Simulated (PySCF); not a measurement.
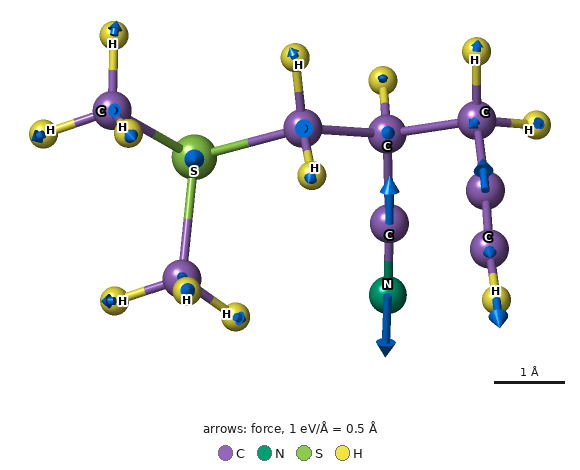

Starting geometry of C$_{8}$H$_{12}$NS (charge +1) with the computed forces as blue arrows. The picture is a ball-and-stick view, seen face on.

The start comes from GFN2-xTB.

The calculation used PBE0-D3(BJ)/def2-SVP geometry optimisation, gas phase (PySCF). 

> Is this structure relaxed? If not, where do the atoms go?

It isn't relaxed: the largest force vector, on the N atom, is 2.00 eV/Å. The final displacements have little in common with the starting forces (cosine between the two patterns 0.16). The largest move after the best rigid fit is that of an H atom, 0.16 Å. Largest moves by element: H 0.16 Å, N 0.15 Å, C 0.12 Å, S 0.08 Å. Among the contacts that change: C–H 1.049 → 1.076 Å, C–S 1.839 → 1.823 Å, C–N 1.142 → 1.157 Å, C–S 1.812 → 1.797 Å. Among the angles between lasting bonds that change: C–C–C 109.4° → 111.7°, C–S–C 99.4° → 101.7°, C–S–C 102.1° → 104.3°. After 4 geometry steps the energy has fallen by 2.61 kcal/mol.

Time and hardware: the PBE0-D3(BJ)/def2-SVP geometry optimisation behind this (22 atoms in its input) took 6.5 min of wall time on one thread (processor not recorded).
